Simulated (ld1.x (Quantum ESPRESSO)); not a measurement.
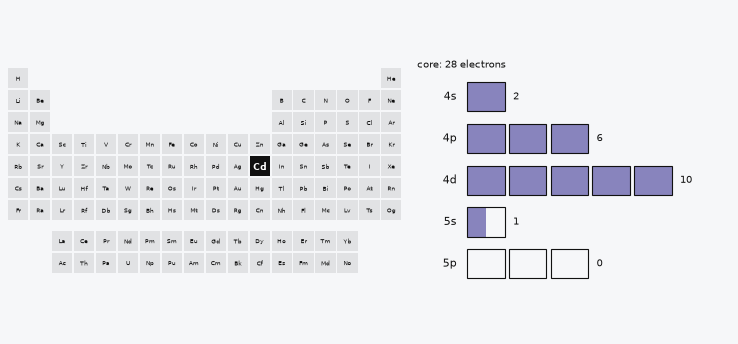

Left, the place of cadmium in the periodic table; right, the valence shells of the reference configuration: a box for each of the 2l + 1 orbitals, shaded by the share of the shell that is filled, with the electron count at the right.

# Pseudopotential generation: Cd (part 1 of 2)

Cadmium (Cd, Z = 48), core [Ar] 3d10, reference valence 4s2 4p6 4d10 5s1 5p0 (an ion of charge +1), valence charge 20. Computed at this level: PAW potential, LDA (PZ), fully relativistic, made with ld1.x (Quantum ESPRESSO) 7.5.

### The input
```
 &input
   title='Cd', zed=48., rel=2, dft='PZ', iswitch=3,
   config='[Kr] 4d10 4f-2 5s1 5p0', rel_dist='average',
   nld=7, rlderiv=2.05, eminld=-10.0, emaxld=5.0, deld=0.04
 /
 &inputp
   pseudotype=3, lpaw=.true., tm=.true., lloc=-1, rcloc=1.15,
   nlcc=.true., new_core_ps=.true., rcore=0.95,
   which_augfun='BESSEL', rmatch_augfun=1.20,
   file_pseudopw='Cd.UPF', file_wfcaegen='ae.wfc', file_wfcncgen='nc.wfc', file_beta='beta', file_chi='chi', file_wfcusgen='us.wfc'
 /
7
4S  1  0   2.00   0.00  1.15  1.55  0.0
5S  2  0   1.00   0.00  1.15  1.55  0.0
4P  2  1   6.00   0.00  1.55  1.75  0.0
5P  3  1   0.00   0.00  1.55  1.75  0.0
4D  3  2  10.00   0.00  1.18  1.26  0.0
4D  3  2   0.00  -1.20  1.18  1.26  0.0
4F  4  3  -2.00   0.45  1.70  1.90  0.0
 &test
   configts(1)='4s2 4p6 4d10 5s1 5p0'
 /
```

### Input of the test run
```
 &input
   title='Cd', zed=48., rel=2, dft='PZ', iswitch=2,
   config='[Kr] 4d10 4f-2 5s1 5p0', rel_dist='average'
 /
 &test
   file_pseudo='Cd.UPF', nconf=8,
   configts(1)='4s2 4p6 4d10 5s1 5p0',
   configts(2)='4s2 4p6 4d10 5s2 5p0',
   configts(3)='4s2 4p6 4d10 5s0 5p0',
   configts(4)='4s2 4p6 4d9 5s0 5p0',
   configts(5)='4s2 4p6 4d9 5s2 5p0',
   configts(6)='4s2 4p5 4d10 5s2 5p0',
   configts(7)='4s2 4p6 4d10 5s1 5p1',
   configts(8)='4s1 4p6 4d10 5s2 5p0'
 /
```

Hardware: 1 CPU thread, shared host.

Run as:
```bash
ld1.x < Cd.in > Cd.out
```

### Log
```
     Program LD1 v.7.5

     !!!!!!!!!!!!!!!!!!! WARNING !!!!!!!!!!!!!!!!!!!!!!!
     Message from routine ld1_readin:
     US requires at least two energies per channel 4F
     !!!!!!!!!!!!!!!!!!!!!!!!!!!!!!!!!!!!!!!!!!!!!!!!!!!

     !!!!!!!!!!!!!!!!!!! WARNING !!!!!!!!!!!!!!!!!!!!!!!
     Message from routine ld1_readin:
     US requires at least two energies per channel 4F
     !!!!!!!!!!!!!!!!!!!!!!!!!!!!!!!!!!!!!!!!!!!!!!!!!!!
     --------------------------- All-electron run ----------------------------

     Cd
     dirac relativistic calculation

     atomic number is 48.00
     dft =PZ   lsd =0 sic =0 latt =0  beta=0.20 tr2=1.0E-14
     Exchange-correlation= PZ
                           (   1   1   0   0   0   0   0)
     mesh =1239 r(mesh) =  99.86297 a.u. xmin = -7.00 dx = 0.01250
     1 Ry =  13.60569312 eV, c = 137.03599908

     n l j   nl                  e(Ry)          e(Ha)          e(eV)
     Spin orbit split results
     1 0 0.5 1S 1( 2.00)     -1946.7005      -973.3503    -26486.2102
     2 0 0.5 2S 1( 2.00)      -289.5538      -144.7769     -3939.5801
     2 1 0.5 2P 1( 2.00)      -269.7613      -134.8807     -3670.2898
     2 1 1.5 2P 1( 4.00)      -255.6364      -127.8182     -3478.1104
     3 0 0.5 3S 1( 2.00)       -54.4637       -27.2319      -741.0166
     3 1 0.5 3P 1( 2.00)       -46.5216       -23.2608      -632.9586
     3 1 1.5 3P 1( 4.00)       -43.9991       -21.9996      -598.6384
     4 0 0.5 4S 1( 2.00)        -8.4294        -4.2147      -114.6881
     4 1 0.5 4P 1( 2.00)        -5.8761        -2.9380       -79.9478
     4 1 1.5 4P 1( 4.00)        -5.4426        -2.7213       -74.0500
     3 2 1.5 3D 1( 4.00)       -29.8887       -14.9444      -406.6566
     3 2 2.5 3D 1( 6.00)       -29.3756       -14.6878      -399.6749
     4 2 1.5 4D 1( 4.00)        -1.5560        -0.7780       -21.1699
     4 2 2.5 4D 1( 6.00)        -1.5037        -0.7519       -20.4591
     5 0 0.5 5S 1( 1.00)        -0.9890        -0.4945       -13.4566
     5 1 0.5 5P 1( 0.00)        -0.5781        -0.2891        -7.8655
     5 1 1.5 5P 1( 0.00)        -0.5516        -0.2758        -7.5054
     Averaged results
     1 0     1S 1( 2.00)     -1946.7005      -973.3503    -26486.2102
     2 0     2S 1( 2.00)      -289.5538      -144.7769     -3939.5801
     2 1     2P 1( 6.00)      -260.3447      -130.1724     -3542.1702
     3 0     3S 1( 2.00)       -54.4637       -27.2319      -741.0166
     3 1     3P 1( 6.00)       -44.8399       -22.4200      -610.0784
     4 0     4S 1( 2.00)        -8.4294        -4.2147      -114.6881
     4 1     4P 1( 6.00)        -5.5871        -2.7935       -76.0159
     3 2     3D 1(10.00)       -29.5808       -14.7904      -402.4676
     4 2     4D 1(10.00)        -1.5246        -0.7623       -20.7434
     5 0     5S 1( 1.00)        -0.9890        -0.4945       -13.4566
     5 1     5P 1( 0.00)        -0.5605        -0.2802        -7.6254

     final scf error:  8.3E-15 reached in  26 iterations

     Etot =  -11181.269765 Ry,   -5590.634882 Ha, -152128.925145 eV

     Ekin =   11722.040360 Ry,    5861.020180 Ha,  159486.483911 eV
     Encl =  -27108.317756 Ry,  -13554.158878 Ha, -368827.452466 eV
     Eh   =    4503.695529 Ry,    2251.847764 Ha,   61275.899284 eV
     Exc  =    -298.687898 Ry,    -149.343949 Ha,   -4063.855874 eV

     normalization and overlap integrals

     s(1S/1S) =  1.000000  <r> =   0.0304  <r2> =    0.0013  r(max) =   0.0198
     s(2S/2S) =  1.000000  <r> =   0.1314  <r2> =    0.0204  r(max) =   0.1112
     s(2P/2P) =  1.000000  <r> =   0.1113  <r2> =    0.0152  r(max) =   0.0866
     s(2P/2P) =  1.000000  <r> =   0.1164  <r2> =    0.0165  r(max) =   0.0899
     s(3S/3S) =  1.000000  <r> =   0.3587  <r2> =    0.1473  r(max) =   0.3259
     s(3P/3P) =  1.000000  <r> =   0.3499  <r2> =    0.1424  r(max) =   0.3100
     s(3P/3P) =  1.000000  <r> =   0.3609  <r2> =    0.1513  r(max) =   0.3218
     s(4S/4S) =  1.000000  <r> =   0.8787  <r2> =    0.8758  r(max) =   0.7916
     s(4P/4P) =  1.000000  <r> =   0.9385  <r2> =    1.0101  r(max) =   0.8322
     s(4P/4P) =  1.000000  <r> =   0.9701  <r2> =    1.0799  r(max) =   0.8533
     s(3D/3D) =  1.000000  <r> =   0.3329  <r2> =    0.1320  r(max) =   0.2635
     s(3D/3D) =  1.000000  <r> =   0.3364  <r2> =    0.1347  r(max) =   0.2668
     s(4D/4D) =  1.000000  <r> =   1.2638  <r2> =    1.9341  r(max) =   0.9790
     s(4D/4D) =  1.000000  <r> =   1.2830  <r2> =    1.9955  r(max) =   0.9913
     s(5S/5S) =  1.000000  <r> =   2.6210  <r2> =    7.8084  r(max) =   2.2340
     s(5P/5P) =  1.000000  <r> =   3.2921  <r2> =   12.4285  r(max) =   2.7286
     s(5P/5P) =  1.000000  <r> =   3.4036  <r2> =   13.2700  r(max) =   2.8329

     ------------------------ End of All-electron run ------------------------

     --------------------- Generating PAW atomic setup --------------------

      Generating local potential from pseudized AE potential:
      Matching radius rcloc =   1.1500

      Local pseudo, rcloc= 1.137 Estimated cut-off energy=    19.20 Ry

      Computing core charge for nlcc:

       r > 0.95 : true rho core
      Core charge pseudized with two Bessel functions
      Integrated core pseudo-charge :   2.02

     Fully relativistic calculation: |psi|^2

     Wfc 4S LC norm =  0.99951834 SC norm =  0.00048162 missing  0.00000004
     Speed at rcutus      0.808 a.u.,  v/c =  0.005893,  (v/c)^2 = -0.00003473

     Wfc 5S LC norm =  0.99994289 SC norm =  0.00005287 missing  0.00000424
     Speed at rcutus      0.836 a.u.,  v/c =  0.006097,  (v/c)^2 =  0.00003718

     Wfc 4P LC norm =  0.99957772 SC norm =  0.00042222 missing  0.00000006
     Speed at rcutus      0.539 a.u.,  v/c =  0.003934,  (v/c)^2 = -0.00001548

     Wfc 4P LC norm =  0.99960094 SC norm =  0.00039883 missing  0.00000022
     Speed at rcutus      0.548 a.u.,  v/c =  0.004002,  (v/c)^2 = -0.00001602

     Wfc 5P LC norm =  0.99996497 SC norm =  0.00003428 missing  0.00000075
     Speed at rcutus      0.620 a.u.,  v/c =  0.004522,  (v/c)^2 =  0.00002045

     Wfc 5P LC norm =  0.99996713 SC norm =  0.00002663 missing  0.00000623
     Speed at rcutus      0.564 a.u.,  v/c =  0.004113,  (v/c)^2 =  0.00001692

     Wfc 4D LC norm =  0.99975295 SC norm =  0.00024697 missing  0.00000008
     Speed at rcutus      1.857 a.u.,  v/c =  0.013550,  (v/c)^2 =  0.00018361

     Wfc 4D LC norm =  0.99975930 SC norm =  0.00023790 missing  0.00000280
     Speed at rcutus      1.869 a.u.,  v/c =  0.013638,  (v/c)^2 =  0.00018600
      Wfc-us  4S rcutus= 1.535  Estimated cut-off energy=    23.84 Ry
      Wfc-us  5S rcutus= 1.535  Estimated cut-off energy=    48.54 Ry
      Wfc-us  4P rcutus= 1.740  Estimated cut-off energy=    28.98 Ry
      Wfc-us  4P rcutus= 1.740  Estimated cut-off energy=    28.79 Ry
      Wfc-us  5P rcutus= 1.740  Estimated cut-off energy=    54.44 Ry
      Wfc-us  5P rcutus= 1.740  Estimated cut-off energy=    54.05 Ry
      Wfc-us  4D rcutus= 1.257  Estimated cut-off energy=    72.25 Ry
      Wfc-us  4D rcutus= 1.257  Estimated cut-off energy=    72.14 Ry
      Wfc-us  4D rcutus= 1.257  Estimated cut-off energy=    73.25 Ry
      Wfc-us  4D rcutus= 1.257  Estimated cut-off energy=    72.97 Ry
      Wfc-us  4F rcutus= 1.923  Estimated cut-off energy=    38.95 Ry
      Wfc-us  4F rcutus= 1.923  Estimated cut-off energy=    38.95 Ry

     Required augmentation: BESSEL   radius:    1.200000
     Suggested rho cutoff for augmentation: 105.45 Ry

     Estimated PAW energy = -595.917889 Ryd

     The PAW screened D coefficients
    15.51533    11.10438     0.00000     0.00000     0.00000     0.00000
     0.00000     0.00000     0.00000     0.00000     0.00000     0.00000
    11.10438     6.63970     0.00000     0.00000     0.00000     0.00000
     0.00000     0.00000     0.00000     0.00000     0.00000     0.00000
     0.00000     0.00000    -1.39711     0.00000     3.19461     0.00000
     0.00000     0.00000     0.00000     0.00000     0.00000     0.00000
     0.00000     0.00000     0.00000    -0.59050     0.00000     3.00659
     0.00000     0.00000     0.00000     0.00000     0.00000     0.00000
     0.00000     0.00000     3.19461     0.00000     2.83126     0.00000
     0.00000     0.00000     0.00000     0.00000     0.00000     0.00000
     0.00000     0.00000     0.00000     3.00659     0.00000     2.38552
     0.00000     0.00000     0.00000     0.00000     0.00000     0.00000
     0.00000     0.00000     0.00000     0.00000     0.00000     0.00000
     0.31915     0.00000     0.21434     0.00000     0.00000     0.00000
     0.00000     0.00000     0.00000     0.00000     0.00000     0.00000
     0.00000     0.36541     0.00000     0.24726     0.00000     0.00000
     0.00000     0.00000     0.00000     0.00000     0.00000     0.00000
     0.21434     0.00000     0.14437     0.00000     0.00000     0.00000
     0.00000     0.00000     0.00000     0.00000     0.00000     0.00000
     0.00000     0.24726     0.00000     0.16761     0.00000     0.00000
     0.00000     0.00000     0.00000     0.00000     0.00000     0.00000
     0.00000     0.00000     0.00000     0.00000    -0.03662     0.00000
     0.00000     0.00000     0.00000     0.00000     0.00000     0.00000
     0.00000     0.00000     0.00000     0.00000     0.00000    -0.03635

     The PAW descreened D coefficients (US)
     7.68611     2.12242     0.00000     0.00000     0.00000     0.00000
     0.00000     0.00000     0.00000     0.00000     0.00000     0.00000
     2.12242     0.30865     0.00000     0.00000     0.00000     0.00000
     0.00000     0.00000     0.00000     0.00000     0.00000     0.00000
     0.00000     0.00000     9.88197     0.00000    -2.38132     0.00000
     0.00000     0.00000     0.00000     0.00000     0.00000     0.00000
     0.00000     0.00000     0.00000     9.02940     0.00000    -2.07482
     0.00000     0.00000     0.00000     0.00000     0.00000     0.00000
     0.00000     0.00000    -2.38132     0.00000    -4.68713     0.00000
     0.00000     0.00000     0.00000     0.00000     0.00000     0.00000
     0.00000     0.00000     0.00000    -2.07482     0.00000    -3.79817
     0.00000     0.00000     0.00000     0.00000     0.00000     0.00000
     0.00000     0.00000     0.00000     0.00000     0.00000     0.00000
     1.00669     0.00000     0.70041     0.00000     0.00000     0.00000
     0.00000     0.00000     0.00000     0.00000     0.00000     0.00000
     0.00000     0.94258     0.00000     0.65822     0.00000     0.00000
     0.00000     0.00000     0.00000     0.00000     0.00000     0.00000
     0.70041     0.00000     0.48719     0.00000     0.00000     0.00000
     0.00000     0.00000     0.00000     0.00000     0.00000     0.00000
     0.00000     0.65822     0.00000     0.45949     0.00000     0.00000
     0.00000     0.00000     0.00000     0.00000     0.00000     0.00000
     0.00000     0.00000     0.00000     0.00000     0.51071     0.00000
     0.00000     0.00000     0.00000     0.00000     0.00000     0.00000
     0.00000     0.00000     0.00000     0.00000     0.00000     0.50597

     ------------------- End of pseudopotential generation -------------------

     --------------------------- All-electron run ----------------------------

     Cd
     dirac relativistic calculation

     atomic number is 48.00
     dft = SLA  PZ   NOGX NOGC   lsd =0 sic =0 latt =0  beta=0.20 tr2=1.0E-14
     Exchange-correlation=  SLA  PZ   NOGX NOGC
                           (   1   1   0   0   0   0   0)
     mesh =1239 r(mesh) =  99.86297 a.u. xmin = -7.00 dx = 0.01250
     1 Ry =  13.60569312 eV, c = 137.03599908

     n l j   nl                  e(Ry)          e(Ha)          e(eV)
     Spin orbit split results
     1 0 0.5 1S 1( 2.00)     -1946.7005      -973.3503    -26486.2102
     2 0 0.5 2S 1( 2.00)      -289.5538      -144.7769     -3939.5801
     2 1 0.5 2P 1( 2.00)      -269.7613      -134.8807     -3670.2898
     2 1 1.5 2P 1( 4.00)      -255.6364      -127.8182     -3478.1104
     3 0 0.5 3S 1( 2.00)       -54.4637       -27.2319      -741.0166
     3 1 0.5 3P 1( 2.00)       -46.5216       -23.2608      -632.9586
     3 1 1.5 3P 1( 4.00)       -43.9991       -21.9996      -598.6384
     4 0 0.5 4S 1( 2.00)        -8.4294        -4.2147      -114.6881
     4 1 0.5 4P 1( 2.00)        -5.8761        -2.9380       -79.9478
     4 1 1.5 4P 1( 4.00)        -5.4426        -2.7213       -74.0500
     3 2 1.5 3D 1( 4.00)       -29.8887       -14.9444      -406.6566
     3 2 2.5 3D 1( 6.00)       -29.3756       -14.6878      -399.6749
     4 2 1.5 4D 1( 4.00)        -1.5560        -0.7780       -21.1699
     4 2 2.5 4D 1( 6.00)        -1.5037        -0.7519       -20.4591
     5 0 0.5 5S 1( 1.00)        -0.9890        -0.4945       -13.4566
     5 1 0.5 5P 1( 0.00)        -0.5781        -0.2891        -7.8655
     5 1 1.5 5P 1( 0.00)        -0.5516        -0.2758        -7.5054
     Averaged results
     1 0     1S 1( 2.00)     -1946.7005      -973.3503    -26486.2102
     2 0     2S 1( 2.00)      -289.5538      -144.7769     -3939.5801
     2 1     2P 1( 6.00)      -260.3447      -130.1724     -3542.1702
     3 0     3S 1( 2.00)       -54.4637       -27.2319      -741.0166
     3 1     3P 1( 6.00)       -44.8399       -22.4200      -610.0784
     4 0     4S 1( 2.00)        -8.4294        -4.2147      -114.6881
     4 1     4P 1( 6.00)        -5.5871        -2.7935       -76.0159
     3 2     3D 1(10.00)       -29.5808       -14.7904      -402.4676
     4 2     4D 1(10.00)        -1.5246        -0.7623       -20.7434
     5 0     5S 1( 1.00)        -0.9890        -0.4945       -13.4566
     5 1     5P 1( 0.00)        -0.5605        -0.2802        -7.6254

     final scf error:  8.3E-15 reached in  26 iterations

     Etot =  -11181.269765 Ry,   -5590.634882 Ha, -152128.925145 eV

     Ekin =   11722.040360 Ry,    5861.020180 Ha,  159486.483911 eV
     Encl =  -27108.317756 Ry,  -13554.158878 Ha, -368827.452466 eV
     Eh   =    4503.695529 Ry,    2251.847764 Ha,   61275.899284 eV
     Exc  =    -298.687898 Ry,    -149.343949 Ha,   -4063.855874 eV

     normalization and overlap integrals

     s(1S/1S) =  1.000000  <r> =   0.0304  <r2> =    0.0013  r(max) =   0.0198
     s(2S/2S) =  1.000000  <r> =   0.1314  <r2> =    0.0204  r(max) =   0.1112
     s(2P/2P) =  1.000000  <r> =   0.1113  <r2> =    0.0152  r(max) =   0.0866
     s(2P/2P) =  1.000000  <r> =   0.1164  <r2> =    0.0165  r(max) =   0.0899
     s(3S/3S) =  1.000000  <r> =   0.3587  <r2> =    0.1473  r(max) =   0.3259
     s(3P/3P) =  1.000000  <r> =   0.3499  <r2> =    0.1424  r(max) =   0.3100
     s(3P/3P) =  1.000000  <r> =   0.3609  <r2> =    0.1513  r(max) =   0.3218
     s(4S/4S) =  1.000000  <r> =   0.8787  <r2> =    0.8758  r(max) =   0.7916
     s(4P/4P) =  1.000000  <r> =   0.9385  <r2> =    1.0101  r(max) =   0.8322
     s(4P/4P) =  1.000000  <r> =   0.9701  <r2> =    1.0799  r(max) =   0.8533
     s(3D/3D) =  1.000000  <r> =   0.3329  <r2> =    0.1320  r(max) =   0.2635
     s(3D/3D) =  1.000000  <r> =   0.3364  <r2> =    0.1347  r(max) =   0.2668
     s(4D/4D) =  1.000000  <r> =   1.2638  <r2> =    1.9341  r(max) =   0.9790
     s(4D/4D) =  1.000000  <r> =   1.2830  <r2> =    1.9955  r(max) =   0.9913
     s(5S/5S) =  1.000000  <r> =   2.6210  <r2> =    7.8084  r(max) =   2.2340
     s(5P/5P) =  1.000000  <r> =   3.2921  <r2> =   12.4285  r(max) =   2.7286
     s(5P/5P) =  1.000000  <r> =   3.4036  <r2> =   13.2700  r(max) =   2.8329

     ------------------------ End of All-electron run ------------------------

     Computing logarithmic derivative in   2.05972
     Computing logarithmic derivative in   2.05972
     Computing the partial wave expansion
     R is outside the sphere for l=    0 j= 0.50
     R is outside the sphere for l=    0 j= 0.50
     R is outside the sphere for l=    1 j= 0.50
     R is outside the sphere for l=    1 j= 0.50
     R is outside the sphere for l=    1 j= 1.50
     R is outside the sphere for l=    1 j= 1.50
     R is outside the sphere for l=    2 j= 1.50
     R is outside the sphere for l=    2 j= 1.50
     R is outside the sphere for l=    2 j= 2.50
     R is outside the sphere for l=    2 j= 2.50
     R is outside the sphere for l=    3 j= 2.50
     R is outside the sphere for l=    3 j= 3.50

     ---------------------- Testing the pseudopotential ----------------------

     Cd
     dirac relativistic calculation

     atomic number is 48.00   valence charge is 20.00
     dft = SLA  PZ   NOGX NOGC   lsd =0 sic =0 latt =0  beta=0.20 tr2=1.0E-14
     mesh =1239 r(mesh) =  99.86297 xmin = -7.00 dx = 0.01250

     n l  j  nl             e AE (Ry)       e PS (Ry)    De AE-PS (Ry)
     1 0 0.5 4S   1( 2.00)       -8.42942       -8.42943        0.00001
     2 1 0.5 4P   1( 2.00)       -5.87606       -5.87607        0.00001
     2 1 1.5 4P   1( 4.00)       -5.44257       -5.44258        0.00001
     3 2 1.5 4D   1( 4.00)       -1.55596       -1.55595       -0.00001
     3 2 2.5 4D   1( 6.00)       -1.50372       -1.50375        0.00003
     2 0 0.5 5S   1( 1.00)       -0.98904       -0.98904        0.00000
     3 1 0.5 5P   1( 0.00)       -0.57810       -0.57809       -0.00001
     3 1 1.5 5P   1( 0.00)       -0.55163       -0.55163        0.00000

     eps = 5.1E-16  iter =  6

     Etot =  -11181.269765 Ry,   -5590.634882 Ha, -152128.925145 eV
     Etotps =  -595.917972 Ry,    -297.958986 Ha,   -8107.877050 eV

     Ekin =     451.569927 Ry,     225.784963 Ha,    6143.921848 eV
     Encl =   -1027.290788 Ry,    -513.645394 Ha,  -13977.003204 eV
     Ehrt =     278.490802 Ry,     139.245401 Ha,    3789.060393 eV
     Ecxc =    -298.687913 Ry,    -149.343957 Ha,   -4063.856086 eV
     (Ecc =      -3.474622 Ry,      -1.737311 Ha,     -47.274637 eV)

     ---------------------- End of pseudopotential test ----------------------
```

### Output of the test run (extracts)
```
     ---------------------- Testing the pseudopotential ----------------------

     Cd
     dirac relativistic calculation

     atomic number is 48.00   valence charge is 20.00
     dft =SLA  PZ   NOGX NOGC   lsd =0 sic =0 latt =0  beta=0.20 tr2=1.0E-14
     mesh =1239 r(mesh) =  99.86297 xmin = -7.00 dx = 0.01250

     n l  j  nl             e AE (Ry)       e PS (Ry)    De AE-PS (Ry)
     1 0 0.5 4S   1( 2.00)       -8.42942       -8.42943        0.00001
     2 1 0.5 4P   1( 2.00)       -5.87606       -5.87607        0.00001
     2 1 1.5 4P   1( 4.00)       -5.44257       -5.44258        0.00001
     3 2 1.5 4D   1( 4.00)       -1.55596       -1.55595       -0.00001
     3 2 2.5 4D   1( 6.00)       -1.50372       -1.50375        0.00003
     2 0 0.5 5S   1( 1.00)       -0.98904       -0.98904        0.00000
     3 1 0.5 5P   1( 0.00)       -0.57810       -0.57809       -0.00001
     3 1 1.5 5P   1( 0.00)       -0.55163       -0.55163        0.00000

     eps = 5.1E-16  iter =  6

     Etot =  -11181.269765 Ry,   -5590.634882 Ha, -152128.925145 eV
     Etotps =  -595.917972 Ry,    -297.958986 Ha,   -8107.877050 eV

     Ekin =     451.569927 Ry,     225.784963 Ha,    6143.921848 eV
     Encl =   -1027.290788 Ry,    -513.645394 Ha,  -13977.003204 eV
     Ehrt =     278.490802 Ry,     139.245401 Ha,    3789.060393 eV
     Ecxc =    -298.687913 Ry,    -149.343957 Ha,   -4063.856086 eV
     (Ecc =      -3.474622 Ry,      -1.737311 Ha,     -47.274637 eV)

     ---------------------- End of pseudopotential test ----------------------
```

(Continued in part 2.) Outcome of the run: generated.

Timing: the calculation behind this took 2.4 s on one thread (processor not recorded).
